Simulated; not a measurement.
**Geometry relaxation, with input and output: WSe$_{2}$**

The run: geometry relaxation of WSe$_{2}$ (slab, 3 atoms in the cell). Method and program: DFT, PBE, plane waves, PAW, no spin polarisation.

Figures and captions count atoms from 1; the log counts them from 0 in places.

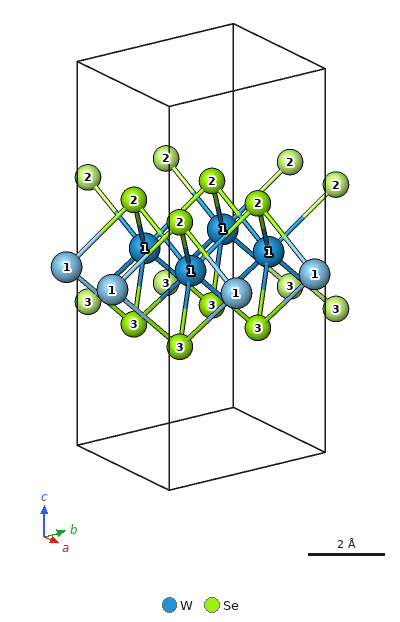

**Figure 1.** The input geometry (ball-and-stick view of the 2 × 2 repeat of the cell, with the vacuum cut short, seen slightly off an axis; neighbours outside the cell are drawn fainter; atoms are numbered from 1 in the order of the input). An atom can appear more than once, as a periodic image. Near neighbours in the periodic cell (some may lie outside the picture): W has 6 Se at 2.55 Å; Se has 3 W at 2.55 Å.

The input:
```yaml
crystal:
  lattice:
    - [3.3201951191, 0.0, 0.0]
    - [-1.6600975596, 2.8753733187, 0.0]
    - [0.0, 0.0, 30.59207824]
  atoms:
    - { symbol: W, position: [0.3333333333, 0.6666666667, 0.2941938083] }
    - { symbol: Se, position: [0.6666666667, 0.3333333333, 0.3490646816] }
    - { symbol: Se, position: [0.6666666667, 0.3333333333, 0.2393229349] }
  periodic: [true, true, false]
kpoints:
  mp_grid: { grid: [12, 12, 1] }
hamiltonian:
  xc: pbe
  pseudopotentials: { kind: paw, source: dft }
scf:
  occupations: { method: methfessel_paxton, width: 0.05 }
output:
  forces: true
  eigenvalues: true
  stress: true
relax:
  adjacent_minimum: "off"
  f_tol: 0.005
  max_steps: 80
  cell: { stress_2d_tol: 0.02 }
```

Launch command:
```bash
dft run input.yaml --threads 4 --pin off --max-ram 11264MiB --backend cpu --events-out ev --progress --plain --runs-dir out
```

The program's output:
```
Engine: dft, x86_64-unknown-linux-gnu
Pseudopotentials: kind: paw
Pseudopotential: W, paw, valence charge 28, recommended cutoff 760 eV (normal), W.paw
Pseudopotential: Se, paw, valence charge 16, recommended cutoff 580 eV (normal), Se.paw
Functional definition: PBE
  parameter kappa = 0.804
  parameter beta = 0.06672455060314922
  exchange = pbe_x(kappa = kappa, mu = beta*pi^2/3)
  correlation = pbe_c(beta = beta)
Crystal: 3 atoms, lattice volume = 292.056 Å³
Basis set: ecut = 760 eV, 13943 PW (Γ), exchange–correlation on 60×60×576 points (8 copies of the dense FFT grid, shifted against one another)
Bands: 36, of which v1, the nominal top of the filled ones, is band 30 counted from 1 (29 counted from 0)
Symmetry: 12 space group operations
Space group: P-6m2 (ITA 187), of the structure as read, at distance tolerance 6.6e-5 Å
k-points: 19 of 144 (time reversal used)
Non-local potential: W, projectors of the file, l = 0: 3, l = 1: 3, l = 2: 2, l = 3: 3
Non-local potential: Se, projectors of the file, l = 0: 2, l = 1: 2, l = 2: 3, l = 3: 1
PAW form: soft (Blöchl's): semilocal exchange-correlation on the pseudo side does not see the compensation charge
PAW one-centre angular grid: W, 590 points (default); XC on 64 Gauss nodes
PAW one-centre angular grid: Se, 590 points (default); XC on 64 Gauss nodes
Initial density: superposition of atomic densities (neutral atoms: chi_scale 0, normalization atom)
Initial wavefunctions: pseudopotential atomic-orbital guess
Functional: x = pbe(κ = 0.804, μ = 0.2195149727645171), c = pbe(β = 0.06672455060314922)
iter 1 solved again at ethr=1.67e-3 eV; its pass at ethr=3.10e-3 eV (dr2=1.00e0 eV) is discarded
SCF iter   1: F=—  HF=-28821.423207 eV  |F-HF|=—  |Δ(HF+E_count)|=         —  Δρ=1.56e-2  dr2=1.02e0  ethr=1.67e-3  ⟨swp⟩=1.6  Hψ=5439  notcnv=0
preconditioner: auto → Resta (q_TF=auto, 2.096 Å⁻¹)  ε∞=1.9  [insulator: Δε(μ)=1.480 eV  Ē_g=9.519 eV  σ=0.050 eV  W_gap=1.00  n_scr=20 (ndim 8)  ℏωp=9.2 eV  f_vac=0.769  D(μ)=-0.00/eV (n_scr^D=0)  ε∞_Penn≈1.9  vacuum switching on, ρ_ref=6.6e-3 e/Å³]
SCF iter   2: F=—  HF=-28821.152061 eV  |F-HF|=—  |Δ(HF+E_count)|=   2.71e-1  S|Δr|=    0.00e0  Δρ=7.61e-3  dr2=1.31e-1  ethr=1.67e-3  ⟨swp⟩=4.2  Hψ=1339  notcnv=0  defer=4
SCF iter   3: F=—  HF=-28821.149311 eV  |F-HF|=—  |Δ(HF+E_count)|=   2.75e-3  S|Δr|=    0.00e0  Δρ=3.56e-3  dr2=8.63e-2  ethr=2.18e-4  ⟨swp⟩=3.9  Hψ=1719  notcnv=0  defer=20
SCF iter   4: F=—  HF=-28821.140999 eV  |F-HF|=—  |Δ(HF+E_count)|=   8.31e-3  S|Δr|=    0.00e0  Δρ=2.11e-3  dr2=3.13e-2  ethr=1.44e-4  ⟨swp⟩=3.6  Hψ=1243  notcnv=0  defer=28
SCF iter   5: F=—  HF=-28821.138151 eV  |F-HF|=—  |Δ(HF+E_count)|=   2.85e-3  S|Δr|=    0.00e0  Δρ=8.68e-4  dr2=4.38e-3  ethr=5.21e-5  ⟨swp⟩=2.4  Hψ=923  notcnv=0  defer=30
SCF iter   6: F=—  HF=-28821.137473 eV  |F-HF|=—  |Δ(HF+E_count)|=   6.78e-4  S|Δr|=    0.00e0  Δρ=2.79e-4  dr2=5.60e-4  ethr=7.30e-6  ⟨swp⟩=2.9  Hψ=1068  notcnv=0  defer=30
SCF iter   7: F=—  HF=-28821.137423 eV  |F-HF|=—  |Δ(HF+E_count)|=   5.05e-5  S|Δr|=    0.00e0  Δρ=4.91e-5  dr2=1.40e-5  ethr=9.34e-7  ⟨swp⟩=3.1  Hψ=1110  notcnv=0  defer=30
SCF iter   8: F=—  HF=-28821.137747 eV  |F-HF|=—  |Δ(HF+E_count)|=   3.25e-4  S|Δr|=    0.00e0  Δρ=1.79e-5  dr2=8.08e-7  ethr=2.34e-8  ⟨swp⟩=3.6  Hψ=1515  notcnv=0  defer=31
iter 9 did not close the SCF: its close was put off until two iterations running show no level that it waits for move by more than its bar (scf_convergence_deferred on its scf_iter line)
SCF iter   9: F=-28821.137747 eV  HF=-28821.137747 eV  |F-HF|=5.59e-8  |Δ(HF+E_count)|=   6.20e-7  S|Δr|=    0.00e0  Δρ=3.48e-6  dr2=5.61e-8  ethr=1.67e-10  ⟨swp⟩=18.6  Hψ=5269  notcnv=0
iter 10 did not close the SCF: its close was put off until two iterations running show no level that it waits for move by more than its bar (scf_convergence_deferred on its scf_iter line)
SCF iter  10: F=-28821.137747 eV  HF=-28821.137747 eV  |F-HF|=6.21e-9  |Δ(HF+E_count)|=   1.18e-8  S|Δr|=    0.00e0  Δρ=1.04e-6  dr2=2.38e-9  ethr=9.34e-11  ⟨swp⟩=4.5  Hψ=2735  notcnv=0
SCF iter  11: F=-28821.137747 eV  HF=-28821.137747 eV  |F-HF|=9.09e-11  |Δ(HF+E_count)|=   2.91e-9  S|Δr|=    0.00e0  Δρ=1.43e-7  dr2=8.03e-11  ethr=3.97e-12  ⟨swp⟩=3.3  Hψ=2485  notcnv=0
SCF 1 converged in 11 iterations: F = -28821.137747 eV  dr2 = 8.03e-11
  greatest PAW one-centre occupation: 0.998 electrons in one spin orbital (limit 2), on the W atom at site 0 (counted from 0), in its partial waves of l = 3
relax step   1: F+E_penalty+E_count = -28821.13774670 eV  Δ(F+E_penalty+E_count) = +0.000e0 eV  max|allowed force component| = 2.278e-3 eV/Å  Δτ_max = 0.0000 Å  P = +0.032 N/m  Ω = 292.056 Å³  fix = [c, alpha, beta]  reactions: c +0.000 N/m  (11 SCF iters, dr2 threshold 1.00e-7 eV, accepted)
Crystal: 3 atoms, lattice volume = 292.217 Å³
Initial density: handed on by an earlier stage of this run
Initial wavefunctions: those handed on with the density
iter 1 solved again at ethr=8.57e-9 eV; its pass at ethr=3.10e-3 eV (dr2=5.14e-6 eV) is discarded
SCF iter   1: F=—  HF=-28821.137750 eV  |F-HF|=—  |Δ(HF+E_count)|=         —  Δρ=1.64e-5  dr2=4.39e-6  ethr=8.57e-9  ⟨swp⟩=4.9  Hψ=4186  notcnv=0
preconditioner: auto → Resta (q_TF=auto, 2.096 Å⁻¹)  ε∞=2.0  [insulator: Δε(μ)=1.549 eV  Ē_g=9.211 eV  σ=0.050 eV  W_gap=1.00  n_scr=20 (ndim 8)  ℏωp=9.2 eV  f_vac=0.775  D(μ)=-0.00/eV (n_scr^D=0)  ε∞_Penn≈2.0  vacuum switching on, ρ_ref=6.2e-3 e/Å³]
SCF iter   2: F=—  HF=-28821.137750 eV  |F-HF|=—  |Δ(HF+E_count)|=   5.55e-7  S|Δr|=    0.00e0  Δρ=2.21e-5  dr2=4.39e-6  ethr=7.32e-9  ⟨swp⟩=2.9  Hψ=923  notcnv=0
SCF iter   3: F=—  HF=-28821.137749 eV  |F-HF|=—  |Δ(HF+E_count)|=   6.05e-7  S|Δr|=    0.00e0  Δρ=4.14e-6  dr2=1.09e-7  ethr=7.31e-9  ⟨swp⟩=3.1  Hψ=923  notcnv=0
SCF iter   4: F=—  HF=-28821.137749 eV  |F-HF|=—  |Δ(HF+E_count)|=   1.97e-8  S|Δr|=    0.00e0  Δρ=1.64e-6  dr2=7.27e-9  ethr=1.81e-10  ⟨swp⟩=3.8  Hψ=1312  notcnv=0
SCF iter   5: F=-28821.137749 eV  HF=-28821.137749 eV  |F-HF|=2.76e-10  |Δ(HF+E_count)|=   1.34e-9  S|Δr|=    0.00e0  Δρ=3.12e-7  dr2=2.66e-10  ethr=2.46e-12  ⟨swp⟩=10.9  Hψ=3989  notcnv=0
SCF 2 converged in 5 iterations: F = -28821.137749 eV  dr2 = 2.66e-10
relax step   2: F+E_penalty+E_count = -28821.13774908 eV  Δ(F+E_penalty+E_count) = -2.379e-6 eV  max|allowed force component| = 8.724e-4 eV/Å  Δτ_max = 0.0001 Å  P = -0.013 N/m  Ω = 292.217 Å³  energy of the carried Pulay correction = -5.948e-7 eV  fix = [c, alpha, beta]  reactions: c -0.000 N/m  (5 SCF iters, dr2 threshold 1.48e-9 eV, accepted)
Initial wavefunctions: pseudopotential atomic-orbital guess (no wavefunctions were taken with the density)
iter 1 solved again at ethr=3.68e-7 eV; its pass at ethr=3.10e-3 eV (dr2=2.21e-4 eV) is discarded
SCF iter   1: F=—  HF=-28821.137411 eV  |F-HF|=—  |Δ(HF+E_count)|=         —  Δρ=3.11e-6  dr2=4.68e-9  ethr=3.68e-7  ⟨swp⟩=6.7  Hψ=7146  notcnv=0
eigensolver tolerance schedule: the retry pair's looser diagonalisation over-reported the residual by 47200.76 of it (diagonalisation noise at an unbounded share of the residual, at the tolerance the schedule requests for it); recorded, not acted on — ethr = c·dr2/N_el stays at c = 1.0e-1
SCF iter   2: F=—  HF=-28821.137743 eV  |F-HF|=—  |Δ(HF+E_count)|=   3.32e-4  S|Δr|=    0.00e0  Δρ=1.77e-6  dr2=9.94e-9  ethr=7.80e-12  ⟨swp⟩=8.1  Hψ=3262  notcnv=0
SCF iter   3: F=—  HF=-28821.137745 eV  |F-HF|=—  |Δ(HF+E_count)|=   2.11e-6  S|Δr|=    0.00e0  Δρ=1.18e-6  dr2=2.85e-10  ethr=7.80e-12  ⟨swp⟩=3.0  Hψ=913  notcnv=0
SCF iter   4: F=—  HF=-28821.137747 eV  |F-HF|=—  |Δ(HF+E_count)|=   2.29e-6  S|Δr|=    0.00e0  Δρ=7.65e-7  dr2=1.94e-10  ethr=1.00e-12  ⟨swp⟩=4.4  Hψ=1512  notcnv=0
SCF iter   5: F=—  HF=-28821.137750 eV  |F-HF|=—  |Δ(HF+E_count)|=   2.53e-6  S|Δr|=    0.00e0  Δρ=1.49e-7  dr2=1.43e-11  ethr=1.00e-12  ⟨swp⟩=3.3  Hψ=918  notcnv=0
SCF iter   6: F=-28821.137750 eV  HF=-28821.137750 eV  |F-HF|=2.53e-8  |Δ(HF+E_count)|=   1.94e-7  S|Δr|=    0.00e0  Δρ=2.92e-8  dr2=1.00e-12  ethr=1.00e-12  ⟨swp⟩=15.2  Hψ=5803  notcnv=0
SCF 3 converged in 6 iterations: F = -28821.137750 eV  dr2 = 1.00e-12
relax step   3: F+E_penalty+E_count = -28821.13774976 eV  Δ(F+E_penalty+E_count) = -6.760e-7 eV  max|allowed force component| = 8.746e-4 eV/Å  Δτ_max = 0.0000 Å  P = -0.013 N/m  Ω = 292.217 Å³  fix = [c, alpha, beta]  reactions: c -0.000 N/m  stress off target by 1.30e-2 N/m on what of the cell is left free  SCF on the basis re-selected at this cell (its energy is not comparable with the rows above)  (6 SCF iters)
```

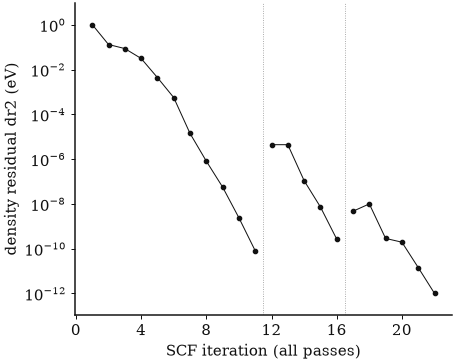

**Figure 2.** Convergence of the self-consistent field: density residual dr2 against the SCF iteration. The dotted lines part the SCF passes of the relaxation: geometry steps, rejected trials and re-solves on a re-selected basis. The passes take 11, 5 and 6 iterations.

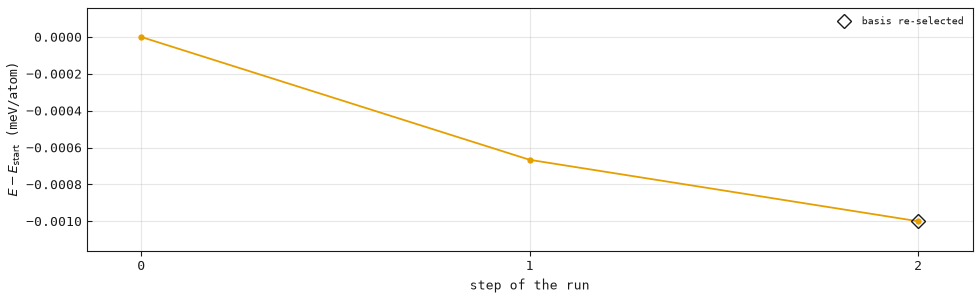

**Figure 3.** Progress of the relaxation, step by step (the first geometry is step 0 here and step 1 in the log). No atom moves by more than 0.005 Å relative to the cell. After 1 geometry step the energy has fallen by next to nothing (0.0 meV per atom). Largest force component: 0.0023 eV/Å at the start, 0.00088 eV/Å at the end. A last SCF at the same geometry on a re-selected plane-wave basis shifts the energy by next to nothing (0.0 meV per atom).

```
basis re-selected at this cell: Δ(F+E_penalty+E_count) = -6.760e-7 eV, ΔP = -0.000 N/m vs the last step (what re-selecting the basis moved, of the pressure what is left beyond the Pulay correction that the steps carried, after the strain that the cell walked since its last selection, with what the two solves' SCF thresholds leave and, on support functions, any second-order correction that the steps lacked; it is no measure of the basis error at this ecutwfc). This SCF's stress stands 1.30e-2 N/m from its target on what of the cell is left free (relax.cell.stress_2d_tol is 2.00e-2 N/m) and its largest allowed force component is 8.75e-4 eV/Å (relax.f_tol is 5.00e-3 eV/Å): within both
SCF converged after 6 iterations
Stability not checked: this state was not tested for a lower state beside it, because cold or Methfessel-Paxton smearing, or corrected tetrahedra, fill the levels in a way that the test cannot read (fill_not_monotonic; see scf.lower_state_search)
Free energy (F): -28821.137750 eV
Harris-Foulkes:  -28821.137750 eV  (|F-HF|=2.53e-8)
Internal energy: -28821.137750 eV  (E = F + TS)
E sigma→0 (E₀):  -28821.137750 eV
Fermi energy:    -4.315396 eV
Step filling:    the computed levels leave a gap of 1.5487 eV = 31.0 smearing widths at the electron count; against every level under it full and every level over it empty, smearing changes F+E_penalty+E_count by +2.70e-105 meV and its σ→0 estimate by -3.21e-103 meV
--- Per-component energies (eV) ---
  E_band       = -2123.532708
  E_kinetic    = 1122.176106
  E_local      = -224179.539891  (includes V_loc(G=0)·N_el)
  E_nonlocal   = 379.854745
  E_hartree    = 109235.791340
  E_xc         = -594.378022
  E_vxc        = -537.155802  (∫ρ·V_xc dr)
  E_paw        = -10681.882672  (= ΣΔE_a)
  E_vpaw       = 2619.549360  (= ΣTr[D̂ρ^β])
  E_aug_tail   = -0.000158  (compensation charges beyond the density's cutoff)
  E_ewald      = 95896.840803
  E_smearing   = 0.000000  (= −TS)
  E_closure    = -0.000000  (closes the sum)
  Σ components = -28821.137750   (vs F -28821.137750, Δ=0.00e0)
--- Forces (eV/Å), atoms counted from 1 ---
  atom   1  W     -0.00000000     0.00000000    -0.00000000
  atom   2  Se     0.00000000     0.00000000    -0.00087460
  atom   3  Se    -0.00000000     0.00000000     0.00087460
  max |Σ_I F_I| component: 4.90e-16 eV/Å
--- 2D stress c σ (N/m, compression-positive) ---
       -0.013043       0.000000       0.000000
        0.000000      -0.013043       0.000000
        0.000000       0.000000       0.000000
  P = ½ c Tr σ = -0.0130 N/m
--- Band table (eV; the first three rows and the last of 19) ---
  k-point 0: bands = ["-79.1071", "-52.6184", "-52.6184", "-52.6179", "-52.6179", "-52.5857", "-52.5857", "-52.5846", "-52.5846", "-52.5725", "-52.5704", "-43.3387", "-43.2319", "-43.2319", "-33.3920", "-33.3920", "-33.3828", "-33.3772", "-33.3772", "-33.3735", "-33.3720", "-19.7776", "-18.5487", "-11.2126", "-7.4267", "-7.4267", "-7.2365", "-6.3234", "-6.3234", "-5.4122", "-2.1957", "-2.1957", "-2.0326", "-2.0326", "-0.8807", "-0.3698"]
  k-point 1: bands = ["-79.1065", "-52.6184", "-52.6182", "-52.6179", "-52.6176", "-52.5857", "-52.5857", "-52.5848", "-52.5846", "-52.5724", "-52.5703", "-43.3358", "-43.2462", "-43.2352", "-33.3921", "-33.3918", "-33.3824", "-33.3774", "-33.3772", "-33.3733", "-33.3725", "-19.6772", "-18.4982", "-11.0821", "-7.7363", "-7.4756", "-7.3291", "-6.4952", "-6.2791", "-5.4460", "-2.4617", "-2.4276", "-2.1627", "-2.0185", "-0.5289", "-0.2324"]
  k-point 2: bands = ["-79.1049", "-52.6182", "-52.6181", "-52.6174", "-52.6169", "-52.5858", "-52.5858", "-52.5852", "-52.5847", "-52.5720", "-52.5699", "-43.3279", "-43.2850", "-43.2443", "-33.3922", "-33.3913", "-33.3813", "-33.3782", "-33.3775", "-33.3738", "-33.3728", "-19.3896", "-18.3539", "-10.7195", "-8.4823", "-7.9979", "-7.0593", "-6.8979", "-6.4122", "-5.6265", "-3.0082", "-2.6080", "-2.4574", "-1.6203", "-0.0526", "0.1524"]
  k-point 18: bands = ["-79.0972", "-52.6167", "-52.6157", "-52.6156", "-52.6155", "-52.5874", "-52.5865", "-52.5856", "-52.5856", "-52.5705", "-52.5682", "-43.3895", "-43.3659", "-43.2901", "-33.3916", "-33.3901", "-33.3805", "-33.3800", "-33.3797", "-33.3758", "-33.3703", "-17.5919", "-17.4644", "-10.3798", "-10.2834", "-9.3887", "-8.8145", "-8.3418", "-7.4217", "-5.0897", "-3.5411", "-2.2664", "-1.6433", "-0.2461", "0.6658", "1.2946"]
--- Relaxed structure (2 steps of the walk, 2 accepted, 1 SCFs on fresh bases) ---
  F+E_penalty+E_count = -28821.13774976 eV   max|allowed force component| = 8.746e-4 eV/Å   (the final SCF, on the basis selected at the relaxed cell)
  cell:  # Å, volume = 292.2169 Å³
    - [3.321107097980733, 2.88753857291146e-11, 0.0]
    - [-1.6605535490153733, 2.8761631155256917, 0.0]
    - [0.0, 0.0, 30.59207824]
  atoms:
    - { symbol: W, position: [0.3333333333333333, 0.6666666666666665, 0.2941938082666667] }
    - { symbol: Se, position: [0.6666666666666665, 0.33333333333333326, 0.349059791517517] }
    - { symbol: Se, position: [0.6666666666666665, 0.33333333333333326, 0.23932782501581631] }
```

Trajectory as extended XYZ (Å, eV, eV/Å), 3 frames, from step=1 to step=3:
```
3
Lattice="3.3202 0.0000 0.0000 -1.6601 2.8754 0.0000 0.0000 0.0000 30.5921" Properties=species:S:1:pos:R:3:forces:R:3 step=1 energy=-28821.13775
W     0.0000    1.9169    9.0000    0.0000   0.0000   0.0000
Se    1.6601    0.9585   10.6786    0.0000   0.0000   0.0023
Se    1.6601    0.9585    7.3214    0.0000   0.0000  -0.0023
3
Lattice="3.3211 0.0000 0.0000 -1.6606 2.8762 0.0000 0.0000 0.0000 30.5921" Properties=species:S:1:pos:R:3:forces:R:3 step=2 energy=-28821.13775
W     0.0000    1.9174    9.0000    0.0000   0.0000   0.0000
Se    1.6606    0.9587   10.6785    0.0000   0.0000  -0.0009
Se    1.6606    0.9587    7.3215    0.0000   0.0000   0.0009
3
Lattice="3.3211 0.0000 0.0000 -1.6606 2.8762 0.0000 0.0000 0.0000 30.5921" Properties=species:S:1:pos:R:3:forces:R:3 step=3 energy=-28821.13775
W     0.0000    1.9174    9.0000    0.0000   0.0000   0.0000
Se    1.6606    0.9587   10.6785    0.0000   0.0000  -0.0009
Se    1.6606    0.9587    7.3215    0.0000   0.0000   0.0009
```

Key numbers:

```tsv
quantity	value
outcome	converged
electrons treated	60
free energy	−28821.1377 eV
Fermi energy	−4.315 eV
gap on the k-point mesh	1.55 eV
final volume	292.22 Å³
largest force (length of the vector) at the end	0.001 eV/Å
hardware	4 threads of Intel Xeon (Granite Rapids), 32 GiB of memory available, shared host
wall time	23 s (CPU time 87 s)
peak memory	1.2 GiB
```

Notes:

Settings chosen away from the usual ones: hamiltonian.pseudopotentials set to {"kind": "paw", "source": "dft"}; scf.occupations.method set to methfessel_paxton (from gaussian); scf.occupations.width set to 0.05 (from 0.02); basis.ecutwfc removed. Spin–orbit coupling is left out, which matters for W.
